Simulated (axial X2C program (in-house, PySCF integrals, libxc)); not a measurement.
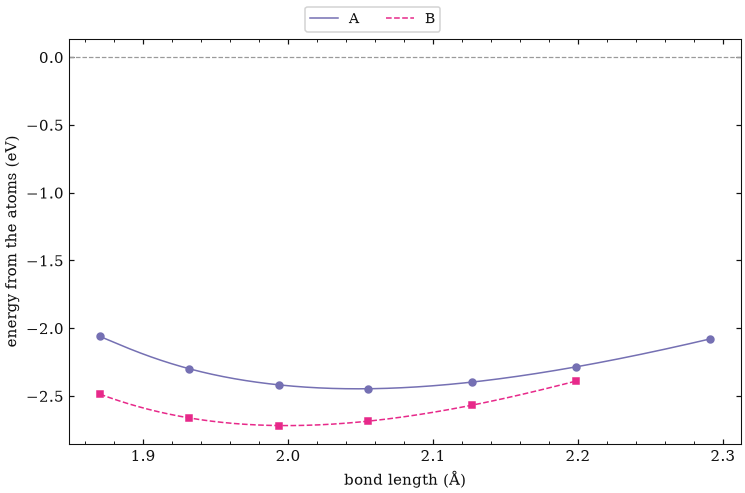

Energy from the atoms of AtF without and with spin-orbit coupling, each for the lowest determinant of its search; each curve counts from its own atoms. Two-component run: Diatomic molecule, all-electron two-component X2C with atomic mean field, collinear spin, one determinant with the occupation by ω held, energies from the lowest atomic determinants, closed shells restricted. Computed with an in-house axial X2C program; basis dyall-cv3z and dyall-av3z; with the Gaunt term; method CCSD; correlated electrons 14; virtual cutoff 25 Eh; natural virtual spinors 90; Ω = 0. The other run uses one-electron spin-free X2C with complex orbitals, without the two-electron relativistic terms, so the difference isn't spin-orbit coupling alone; closed shells. Splines pass through the computed points, which are marked.

Question: The curves are spin-free and two-component. Which is which?

Answer: A: two-component (−2.06 eV at 1.87 Å); B: spin-free (−2.49 eV at 1.87 Å).

Timing: of two timed runs behind this (inputs of 2 atoms), the shorter took 28 s of wall time and the longer 43 s, on one thread of Arm Neoverse V1. The hosts were shared with other jobs, which can slow a run.
